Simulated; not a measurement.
# Ba on Rh(111): change of the work function, part 2 of 3

Wanted: Δφ(θ) for Ba/Rh(111), starting from the fcc site.

Plane-wave DFT, PBE, built-in PAW.

So far, work function, upper face (eV): step 2 (the clean slab) 5.17.

## 3. The covered slab, k-mesh 4×4×1, coverage 0.111 ML

System of this step: Ba/Rh(111). The cell holds 37 atoms: 36 Rh and 1 Ba. Its edges and angles: a = 8.061 Å, b = 8.061 Å, c = 27.908 Å, α = 90.0°, β = 90.0°, γ = 60.0°. Vacuum lies along c.

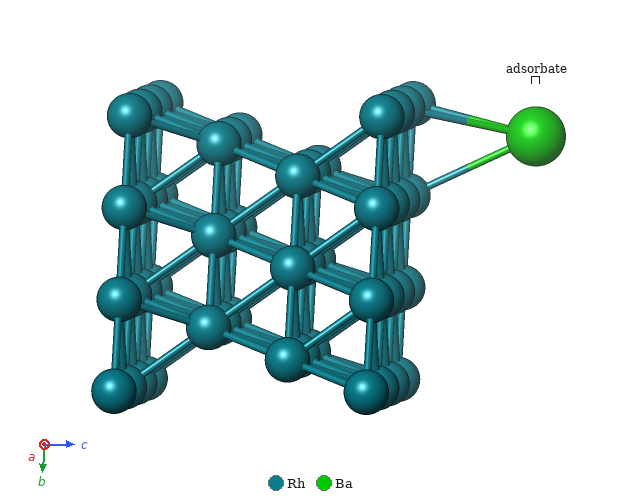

The cell of this step (rhodium blue, barium green). Some periodic images of atoms are drawn too.

The clean slab as it ended is repeated in the plane and the adsorbate is set on one face; the cell's size fixes the coverage, and the k-mesh shrinks with it to keep the sampling density about even. Adsorbate and upper layers relax, since the dipole depends on the height.

Contents of input.yaml:

```yaml
crystal:
  lattice:
    - [8.0610173054, -1.0e-10, 0.0]
    - [4.0305086528, 6.9810457668, 0.0]
    - [0.0, 0.0, 27.9076367638]
  atoms:
    - { symbol: Rh, position: [0.0, 0.0, 0.3224923728] }
    - { symbol: Rh, position: [0.1111111111, 0.1111111111, 0.4011063752] }
    - { symbol: Rh, position: [0.2222222222, 0.2222222222, 0.479585146] }
    - { symbol: Rh, position: [0.0, 0.0, 0.5580483437] }
    - { symbol: Rh, position: [0.0, 0.3333333333, 0.3224923728] }
    - { symbol: Rh, position: [0.1111111111, 0.4444444444, 0.4011063752] }
    - { symbol: Rh, position: [0.2222222222, 0.5555555556, 0.479585146] }
    - { symbol: Rh, position: [0.0, 0.3333333333, 0.5580483437] }
    - { symbol: Rh, position: [0.0, 0.6666666667, 0.3224923728] }
    - { symbol: Rh, position: [0.1111111111, 0.7777777778, 0.4011063752] }
    - { symbol: Rh, position: [0.2222222222, 0.8888888889, 0.479585146] }
    - { symbol: Rh, position: [0.0, 0.6666666667, 0.5580483437] }
    - { symbol: Rh, position: [0.3333333333, 0.0, 0.3224923728] }
    - { symbol: Rh, position: [0.4444444444, 0.1111111111, 0.4011063752] }
    - { symbol: Rh, position: [0.5555555556, 0.2222222222, 0.479585146] }
    - { symbol: Rh, position: [0.3333333333, 0.0, 0.5580483437] }
    - { symbol: Rh, position: [0.3333333333, 0.3333333333, 0.3224923728] }
    - { symbol: Rh, position: [0.4444444444, 0.4444444444, 0.4011063752] }
    - { symbol: Rh, position: [0.5555555556, 0.5555555556, 0.479585146] }
    - { symbol: Rh, position: [0.3333333333, 0.3333333333, 0.5580483437] }
    - { symbol: Rh, position: [0.3333333333, 0.6666666667, 0.3224923728] }
    - { symbol: Rh, position: [0.4444444444, 0.7777777778, 0.4011063752] }
    - { symbol: Rh, position: [0.5555555556, 0.8888888889, 0.479585146] }
    - { symbol: Rh, position: [0.3333333333, 0.6666666667, 0.5580483437] }
    - { symbol: Rh, position: [0.6666666667, 0.0, 0.3224923728] }
    - { symbol: Rh, position: [0.7777777778, 0.1111111111, 0.4011063752] }
    - { symbol: Rh, position: [0.8888888889, 0.2222222222, 0.479585146] }
    - { symbol: Rh, position: [0.6666666667, 0.0, 0.5580483437] }
    - { symbol: Rh, position: [0.6666666667, 0.3333333333, 0.3224923728] }
    - { symbol: Rh, position: [0.7777777778, 0.4444444444, 0.4011063752] }
    - { symbol: Rh, position: [0.8888888889, 0.5555555556, 0.479585146] }
    - { symbol: Rh, position: [0.6666666667, 0.3333333333, 0.5580483437] }
    - { symbol: Rh, position: [0.6666666667, 0.6666666667, 0.3224923728] }
    - { symbol: Rh, position: [0.7777777778, 0.7777777778, 0.4011063752] }
    - { symbol: Rh, position: [0.8888888889, 0.8888888889, 0.479585146] }
    - { symbol: Rh, position: [0.6666666667, 0.6666666667, 0.5580483437] }
    - { symbol: Ba, position: [0.1111111111, 0.1111111111, 0.6775076272] }
kpoints:
  mp_grid: { grid: [4, 4, 1] }
hamiltonian:
  xc: pbe
scf:
  occupations: { method: fermi_dirac, width: 0.1 }
  convergence: { dr2_threshold: 1.0e-08 }
efield:
  axis: 3
  dipole_correction: true
  ramp_position: 0.97
  ramp_width: 0.06
relax:
  f_tol: 0.02
  max_steps: 60
  constraints:
    - { sites: [0, 1, 4, 5, 8, 9, 12, 13, 16, 17, 20, 21, 24, 25, 28, 29, 32, 33] }
output:
  write_potential: true
  write_density: true
  volumetric_format: npy
```

Started as:

```console
$ dft run input.yaml --threads 4 --pin off --max-ram 16384MiB --backend cpu --events-out ev --progress --plain --runs-dir out
```

Numbers of over 12 decimals in the logs are rounded to 6 here.

The log of the run:

```text
[...]
Crystal: 37 atoms, lattice volume = 1570.484 Å³
Basis set: ecut = 420 eV, 30759 PW (Γ), exchange–correlation on 108×108×384 points (8 copies of the dense FFT grid, shifted against one another)
Bands: 374, of which v1, the nominal top of the filled ones, is band 311 counted from 1 (310 counted from 0)
Symmetry: 6 space group operations
[...]
k-points: 4 of 16 (time reversal used)
[...]
SCF iter   1: F=—  HF=-236441.377373 eV  |F-HF|=—  |Δ(HF+E_count)|=         —  Δρ=6.42e-3  dr2=1.47e1  ethr=1.77e-3  p=1.183 e·Å  D=1.36e-1 V/Å  ΔV_dip=-3.81 eV  dr2_dipole=9.90e0  V_vac-E_F(+/−)=1.23/5.04 eV  ⟨swp⟩=7.0  Hψ=6253  notcnv=0  defer=35
[...]
SCF iter  14: F=-236441.170871 eV  HF=-236441.170871 eV  |F-HF|=5.33e-9  |Δ(HF+E_count)|=   1.63e-8  Δρ=2.49e-7  dr2=1.76e-9  ethr=1.61e-12  p=0.985 e·Å  D=1.13e-1 V/Å  ΔV_dip=-3.17 eV  dr2_dipole=5.85e-11  V_vac-E_F(+/−)=2.00/5.17 eV  ⟨swp⟩=9.0  Hψ=10220  notcnv=0
SCF 1 converged in 14 iterations: F = -236441.170871 eV  dr2 = 1.76e-9
[...]
relax step   1: F+E_penalty+E_count = -236441.17087105 eV  Δ(F+E_penalty+E_count) = +0.000e0 eV  max|allowed force component| = 2.112e0 eV/Å  Δτ_max = 0.0000 Å  (14 SCF iters, accepted)
[...]
SCF iter   1: F=—  HF=-236441.655162 eV  |F-HF|=—  |Δ(HF+E_count)|=         —  Δρ=3.22e-3  dr2=1.42e0  ethr=1.91e-4  p=0.985 e·Å  D=1.13e-1 V/Å  ΔV_dip=-3.17 eV  dr2_dipole=3.48e-1  V_vac-E_F(+/−)=2.01/5.18 eV  ⟨swp⟩=1.2  Hψ=5196  notcnv=0  defer=15
[...]
eigensolver tolerance schedule calibrated: the retry pair's looser diagonalisation under-reported the residual by θ = 0.16 (0.13/decade); ethr = c·dr2/N_el runs at the constant in force after the calibration composes with the one it found (an armed cap, an earlier calibration), c = 5.6e-2
[...]
SCF iter   2: F=—  HF=-236441.623128 eV  |F-HF|=—  |Δ(HF+E_count)|=   3.20e-2  Δρ=1.21e-3  dr2=3.40e-2  ethr=1.27e-4  p=1.027 e·Å  D=1.18e-1 V/Å  ΔV_dip=-3.30 eV  dr2_dipole=8.96e-4  V_vac-E_F(+/−)=1.87/5.17 eV  ⟨swp⟩=2.2  Hψ=2310  notcnv=0  defer=15
[...]
SCF iter  11: F=-236441.624238 eV  HF=-236441.624238 eV  |F-HF|=1.25e-8  |Δ(HF+E_count)|=   1.42e-7  Δρ=4.76e-7  dr2=6.19e-9  ethr=1.00e-12  p=1.050 e·Å  D=1.21e-1 V/Å  ΔV_dip=-3.38 eV  dr2_dipole=1.22e-10  V_vac-E_F(+/−)=1.80/5.17 eV  ⟨swp⟩=10.0  Hψ=11218  notcnv=0
SCF 2 converged in 11 iterations: F = -236441.624238 eV  dr2 = 6.19e-9
[...]
relax step   2: F+E_penalty+E_count = -236441.62423764 eV  Δ(F+E_penalty+E_count) = -4.534e-1 eV  max|allowed force component| = 2.078e0 eV/Å  Δτ_max = 0.1949 Å  (11 SCF iters, accepted)
SCF iter   1: F=—  HF=-236442.073768 eV  |F-HF|=—  |Δ(HF+E_count)|=         —  Δρ=4.02e-3  dr2=1.85e0  ethr=2.26e-3  p=1.050 e·Å  D=1.21e-1 V/Å  ΔV_dip=-3.38 eV  dr2_dipole=4.36e-1  V_vac-E_F(+/−)=1.81/5.19 eV  ⟨swp⟩=5.5  Hψ=3418  notcnv=0  defer=14
[...]
SCF iter  11: F=-236442.036635 eV  HF=-236442.036635 eV  |F-HF|=2.62e-9  |Δ(HF+E_count)|=   5.68e-8  Δρ=2.72e-7  dr2=4.34e-9  ethr=1.61e-12  p=1.077 e·Å  D=1.24e-1 V/Å  ΔV_dip=-3.46 eV  dr2_dipole=3.82e-11  V_vac-E_F(+/−)=1.71/5.17 eV  ⟨swp⟩=9.2  Hψ=10821  notcnv=0
SCF 3 converged in 11 iterations: F = -236442.036635 eV  dr2 = 4.34e-9
relax step   3: F+E_penalty+E_count = -236442.03663466 eV  Δ(F+E_penalty+E_count) = -4.124e-1 eV  max|allowed force component| = 1.732e0 eV/Å  Δτ_max = 0.1948 Å  (11 SCF iters, accepted)
[...]
relax step   4: F+E_penalty+E_count = -236442.31826589 eV  Δ(F+E_penalty+E_count) = -2.816e-1 eV  max|allowed force component| = 9.622e-1 eV/Å  Δτ_max = 0.1974 Å  (11 SCF iters, accepted)
[...]
relax step   5: F+E_penalty+E_count = -236442.40451956 eV  Δ(F+E_penalty+E_count) = -8.625e-2 eV  max|allowed force component| = 3.698e-1 eV/Å  Δτ_max = 0.1823 Å  (10 SCF iters, accepted)
[...]
relax step   6: F+E_penalty+E_count = -236442.42476367 eV  Δ(F+E_penalty+E_count) = -2.024e-2 eV  max|allowed force component| = 2.563e-1 eV/Å  Δτ_max = 0.0645 Å  (10 SCF iters, accepted)
[...]
relax step   7: F+E_penalty+E_count = -236442.42570641 eV  Δ(F+E_penalty+E_count) = -9.427e-4 eV  max|allowed force component| = 2.719e-1 eV/Å  Δτ_max = 0.0682 Å  (10 SCF iters, accepted)
SCF iter   1: F=—  HF=-236442.431959 eV  |F-HF|=—  |Δ(HF+E_count)|=         —  Δρ=1.18e-3  dr2=2.04e-1  ethr=4.98e-4  p=0.970 e·Å  D=1.12e-1 V/Å  ΔV_dip=-3.12 eV  dr2_dipole=6.76e-2  V_vac-E_F(+/−)=2.06/5.18 eV  ⟨swp⟩=3.8  Hψ=2487  notcnv=0  defer=63
[...]
SCF iter   9: F=-236442.431908 eV  HF=-236442.431908 eV  |F-HF|=2.38e-8  |Δ(HF+E_count)|=   1.20e-7  Δρ=3.39e-7  dr2=3.72e-9  ethr=1.61e-12  p=0.948 e·Å  D=1.09e-1 V/Å  ΔV_dip=-3.05 eV  dr2_dipole=9.28e-11  V_vac-E_F(+/−)=2.13/5.18 eV  ⟨swp⟩=9.2  Hψ=10974  notcnv=0
SCF 8 converged in 9 iterations: F = -236442.431908 eV  dr2 = 3.72e-9
relax step   8: F+E_penalty+E_count = -236442.43190823 eV  Δ(F+E_penalty+E_count) = -6.202e-3 eV  max|allowed force component| = 1.435e-2 eV/Å  Δτ_max = 0.0416 Å  (9 SCF iters, accepted)
NSCF: frozen V_eff on 4 k-points
[...]
SCF converged after 9 iterations
Free energy (F): -236442.431908 eV
[...]
Internal energy: -236440.495563 eV  (E = F + TS)
E sigma→0 (E₀):  -236441.463736 eV
Entropy (-TS):   -1.936345 eV (-52.334 meV/atom)
Fermi energy:    4.925714 eV
Dipole field:    D = 0.109212 V/Å  (p = 0.947851 e·Å, saw-weighted, corrected)
Work function:   Φ+ = 2.1304 eV   Φ− = 5.1782 eV
[...]
--- Forces (eV/Å), atoms counted from 1 ---
  atom   1  Rh    -0.00443170    -0.00255864     0.05046524
  atom   2  Rh    -0.00000000     0.00000000     0.03359852
  atom   3  Rh    -0.00016037    -0.00009259    -0.00080864
  atom   4  Rh     0.01242721     0.00717485    -0.00162787
  atom   5  Rh     0.00000000     0.00511728     0.05046524
  atom   6  Rh     0.02881868    -0.01862384    -0.05718008
  atom   7  Rh     0.00013962    -0.00008061     0.00027182
  atom   8  Rh    -0.00000000    -0.01434970    -0.00162787
  atom   9  Rh    -0.03183718     0.01838120     0.06322254
  atom  10  Rh     0.03053806    -0.01564578    -0.05718008
  atom  11  Rh     0.00000000     0.00018518    -0.00080864
  atom  12  Rh     0.00331037    -0.00191124    -0.00089765
  atom  13  Rh     0.00443170    -0.00255864     0.05046524
  atom  14  Rh    -0.00171938     0.03426963    -0.05718008
  atom  15  Rh     0.00000000     0.00016122     0.00027182
  atom  16  Rh    -0.01242721     0.00717485    -0.00162787
  atom  17  Rh    -0.00430453    -0.00248522     0.03591361
  atom  18  Rh    -0.00000000     0.00000000     0.02287035
  atom  19  Rh    -0.00013962    -0.00008061     0.00027182
  atom  20  Rh     0.00005786     0.00003340    -0.00045850
  atom  21  Rh     0.00000000     0.00497045     0.03591361
  atom  22  Rh    -0.03053806    -0.01564578    -0.05718008
  atom  23  Rh     0.00269704    -0.00155713    -0.00177163
  atom  24  Rh    -0.00000000    -0.00006681    -0.00045850
  atom  25  Rh    -0.00000000    -0.03676241     0.06322254
  atom  26  Rh     0.00171938     0.03426963    -0.05718008
  atom  27  Rh     0.00016037    -0.00009259    -0.00080864
  atom  28  Rh     0.00000000     0.00382248    -0.00089765
  atom  29  Rh     0.00430453    -0.00248522     0.03591361
  atom  30  Rh    -0.02881868    -0.01862384    -0.05718008
  atom  31  Rh     0.00000000     0.00311427    -0.00177163
  atom  32  Rh    -0.00005786     0.00003340    -0.00045850
  atom  33  Rh     0.03183718     0.01838120     0.06322254
  atom  34  Rh     0.00000000    -0.00000000    -0.14134773
  atom  35  Rh    -0.00269704    -0.00155713    -0.00177163
  atom  36  Rh    -0.00331037    -0.00191124    -0.00089765
  atom  37  Ba     0.00000000    -0.00000000    -0.00495879
  max |Σ_I F_I| component: 8.56e-6 eV/Å
--- Band table (eV) ---
  k-point 0: bands = [... 307 lower, 4.8367, 4.8367, 4.8423, 4.8711, 4.8711, 4.8795, 4.8939, 4.8939, ... 59 higher]
  k-point 1: bands = [... 307 lower, 4.8538, 4.8729, 4.8940, 4.9161, 4.9220, 5.0121, 5.0173, 5.0337, ... 59 higher]
  k-point 2: bands = [... 307 lower, 4.7583, 4.8919, 4.9154, 4.9856, 5.0081, 5.0602, 5.0714, 5.0880, ... 59 higher]
  k-point 3: bands = [... 307 lower, 4.7620, 4.8536, 4.9306, 4.9611, 5.0183, 5.0588, 5.0763, 5.1236, ... 59 higher]
--- Relaxed structure (8 steps of the walk, 8 accepted, 0 SCFs on fresh bases) ---
  F+E_penalty+E_count = -236442.43190823 eV   max|allowed force component| = 1.435e-2 eV/Å
  atoms:
    - { symbol: Rh, position: [1.1111113280699722e-11, 1.1111113280699718e-11, 0.3224923728] }
    - { symbol: Rh, position: [0.111111, 0.111111, 0.4011063752] }
    - { symbol: Rh, position: [0.222115, 0.222115, 0.479744] }
    - { symbol: Rh, position: [-0.00164142, -0.00164142, 0.558519] }
    - { symbol: Rh, position: [1.1111112030448567e-11, 0.333333, 0.3224923728] }
    - { symbol: Rh, position: [0.111111, 0.444444, 0.4011063752] }
    - { symbol: Rh, position: [0.222109, 0.555612, 0.480088] }
    - { symbol: Rh, position: [-0.00164142, 0.336616, 0.558519] }
    - { symbol: Rh, position: [-2.2222168549745902e-11, 0.666667, 0.3224923728] }
    - { symbol: Rh, position: [0.111111, 0.777778, 0.4011063752] }
    - { symbol: Rh, position: [0.222115, 0.889104, 0.479744] }
    - { symbol: Rh, position: [-5.459479361152875e-5, 0.666694, 0.558661] }
    - { symbol: Rh, position: [0.333333, 1.1111113280699718e-11, 0.3224923728] }
    - { symbol: Rh, position: [0.444444, 0.111111, 0.4011063752] }
    - { symbol: Rh, position: [0.555612, 0.222109, 0.480088] }
    - { symbol: Rh, position: [0.336616, -0.00164142, 0.558519] }
    - { symbol: Rh, position: [0.333333, 0.333333, 0.3224923728] }
    - { symbol: Rh, position: [0.444444, 0.444444, 0.4011063752] }
    - { symbol: Rh, position: [0.555612, 0.555612, 0.480088] }
    - { symbol: Rh, position: [0.333439, 0.333439, 0.559054] }
    - { symbol: Rh, position: [0.333333, 0.666667, 0.3224923728] }
    - { symbol: Rh, position: [0.444444, 0.777778, 0.4011063752] }
    - { symbol: Rh, position: [0.556726, 0.888304, 0.479329] }
    - { symbol: Rh, position: [0.333439, 0.666455, 0.559054] }
    - { symbol: Rh, position: [0.666667, -2.2222204306928896e-11, 0.3224923728] }
    - { symbol: Rh, position: [0.777778, 0.111111, 0.4011063752] }
    - { symbol: Rh, position: [0.889104, 0.222115, 0.479744] }
    - { symbol: Rh, position: [0.666694, -5.459479361146245e-5, 0.558661] }
    - { symbol: Rh, position: [0.666667, 0.333333, 0.3224923728] }
    - { symbol: Rh, position: [0.777778, 0.444444, 0.4011063752] }
    - { symbol: Rh, position: [0.888304, 0.556726, 0.479329] }
    - { symbol: Rh, position: [0.666455, 0.333439, 0.559054] }
    - { symbol: Rh, position: [0.666667, 0.666667, 0.3224923728] }
    - { symbol: Rh, position: [0.777778, 0.777778, 0.4011063752] }
    - { symbol: Rh, position: [0.888304, 0.888304, 0.479329] }
    - { symbol: Rh, position: [0.666694, 0.666694, 0.558661] }
    - { symbol: Ba, position: [0.111111, 0.111111, 0.648581] }
```

It took 21 min on 4 threads of Arm Neoverse V1, shared host; peak memory 9.8 GiB.

Relaxation path:

```tsv
step	energy less that of the first step (eV)	largest force component (eV/Å)
1	0.0000	2.1119
2	-0.4534	2.0780
3	-0.8658	1.7325
4	-1.1474	0.9622
5	-1.2336	0.3698
6	-1.2539	0.2563
7	-1.2548	0.2719
8	-1.2610	0.0143
```

Forces are held to the 6 operations that the run works with; a distortion that breaks them can't arise in this run.

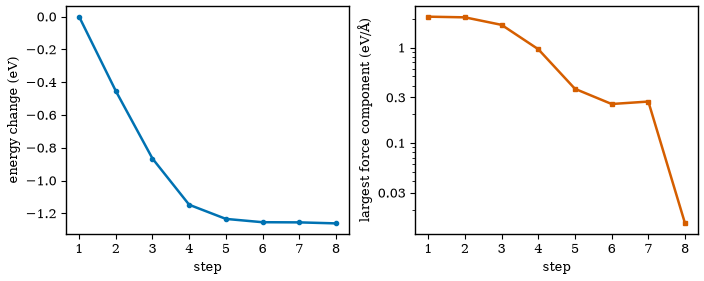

Energy and largest force along the relaxation.

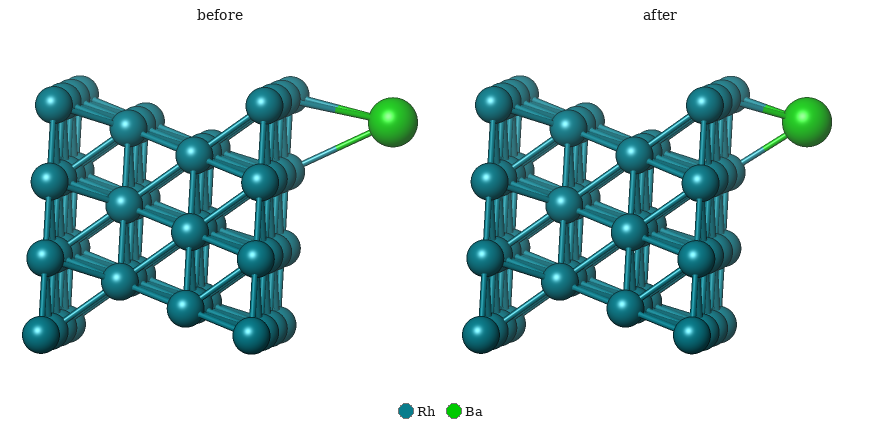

Before and after, at one scale.

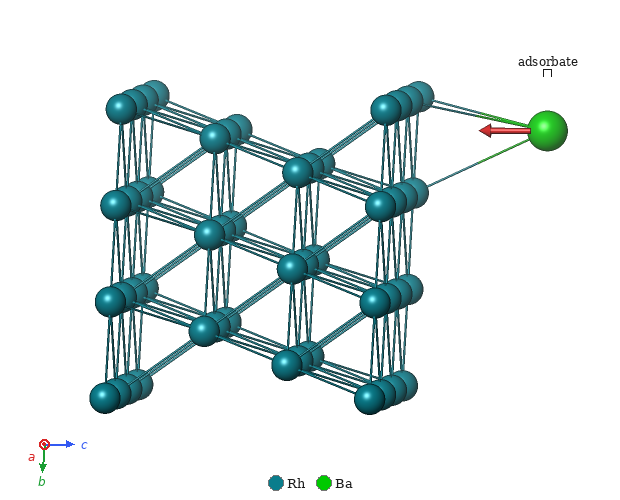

Displacements in the relaxation, exaggerated; the longest in the cell stands for 0.81 Å. Some periodic images of atoms are drawn too.

The atoms that moved most (Å):

```tsv
atom	dx	dy	dz	length
Ba37	0.000	0.000	-0.807	0.807
Rh24	0.000	-0.001	0.028	0.028
Rh32	-0.001	0.001	0.028	0.028
Rh20	0.001	0.001	0.028	0.028
Rh4	-0.020	-0.011	0.013	0.026
Rh16	0.020	-0.011	0.013	0.026
Rh8	0.000	0.023	0.013	0.026
Rh36	0.000	0.000	0.017	0.017
```

Final coordinates:

```cif
data_structure
_symmetry_space_group_name_H-M 'P 1'
_symmetry_Int_Tables_number 1
_cell_length_a 8.0610
_cell_length_b 8.0610
_cell_length_c 27.9076
_cell_angle_alpha 90.000
_cell_angle_beta 90.000
_cell_angle_gamma 60.000
_cell_volume 1570.48
loop_
_atom_site_label
_atom_site_type_symbol
_atom_site_fract_x
_atom_site_fract_y
_atom_site_fract_z
_atom_site_occupancy
Rh1 Rh 0.00000 0.00000 0.32249 1
Rh2 Rh 0.11111 0.11111 0.40111 1
Rh3 Rh 0.22211 0.22211 0.47974 1
Rh4 Rh 0.99836 0.99836 0.55852 1
Rh5 Rh 0.00000 0.33333 0.32249 1
Rh6 Rh 0.11111 0.44444 0.40111 1
Rh7 Rh 0.22211 0.55561 0.48009 1
Rh8 Rh 0.99836 0.33662 0.55852 1
Rh9 Rh 0.00000 0.66667 0.32249 1
Rh10 Rh 0.11111 0.77778 0.40111 1
Rh11 Rh 0.22211 0.88910 0.47974 1
Rh12 Rh 0.99995 0.66669 0.55866 1
Rh13 Rh 0.33333 0.00000 0.32249 1
Rh14 Rh 0.44444 0.11111 0.40111 1
Rh15 Rh 0.55561 0.22211 0.48009 1
Rh16 Rh 0.33662 0.99836 0.55852 1
Rh17 Rh 0.33333 0.33333 0.32249 1
Rh18 Rh 0.44444 0.44444 0.40111 1
Rh19 Rh 0.55561 0.55561 0.48009 1
Rh20 Rh 0.33344 0.33344 0.55905 1
Rh21 Rh 0.33333 0.66667 0.32249 1
Rh22 Rh 0.44444 0.77778 0.40111 1
Rh23 Rh 0.55673 0.88830 0.47933 1
Rh24 Rh 0.33344 0.66646 0.55905 1
Rh25 Rh 0.66667 0.00000 0.32249 1
Rh26 Rh 0.77778 0.11111 0.40111 1
Rh27 Rh 0.88910 0.22211 0.47974 1
Rh28 Rh 0.66669 0.99995 0.55866 1
Rh29 Rh 0.66667 0.33333 0.32249 1
Rh30 Rh 0.77778 0.44444 0.40111 1
Rh31 Rh 0.88830 0.55673 0.47933 1
Rh32 Rh 0.66646 0.33344 0.55905 1
Rh33 Rh 0.66667 0.66667 0.32249 1
Rh34 Rh 0.77778 0.77778 0.40111 1
Rh35 Rh 0.88830 0.88830 0.47933 1
Rh36 Rh 0.66669 0.66669 0.55866 1
Ba37 Ba 0.11111 0.11111 0.64858 1
```

Numbers from this step:

```yaml
energy_at_zero_smearing: -236441.4637 eV
work_function_upper_face: 2.130 eV
work_function_lower_face: 5.178 eV
dipole_along_the_normal: 0.9479 e·Å
step_between_the_vacuum_levels: -3.048 eV
```

Running mean over 2.194 Å of the planar mean; the ramp of the sawtooth is left out. The electron's electrostatic potential energy less the Fermi level by z:

```tsv
z (Å)	electron's electrostatic potential energy less the Fermi level (eV)
4	5.18
6	5.11
8	-5.57
10	-13.1
12	-13.3
14	-13.0
16	-11.8
18	0.941
20	1.87
22	2.12
24	2.13
```

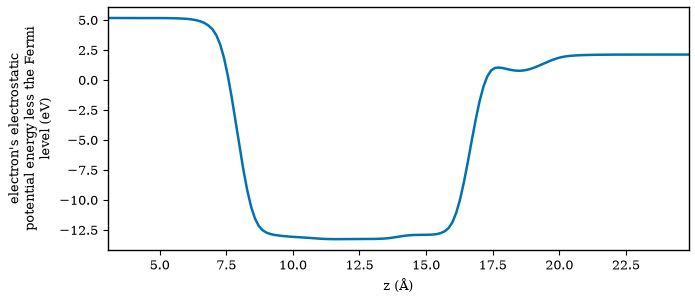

Electron's electrostatic potential energy less the Fermi level, plotted against z.

The relaxation took 8 steps and lowered the energy by 1.3 eV; the largest force on the free atoms ends at 0.014 eV/Å.

The covered face has 2.13 eV, -3.04 eV against the clean one; the bare back face has moved by +0.01 eV, a measure of how thin the slab is.

[end of part 2 of 3]

[Logs are printed without paths, hosts, clocks, repeated set-up lines and the standing remarks that a program may print on its own settings, such as how far it seeks lower states.]

[Hosts, paths, dates, database ids (printed as entryN), source tags and the programs' standing remarks are cut or masked in the printed files.]

[Maps of the electrostatic potential energy from the program leave out the sawtooth potential of an applied field or a dipole correction, so their vacuum need not be flat; planar profiles and work functions include it.]
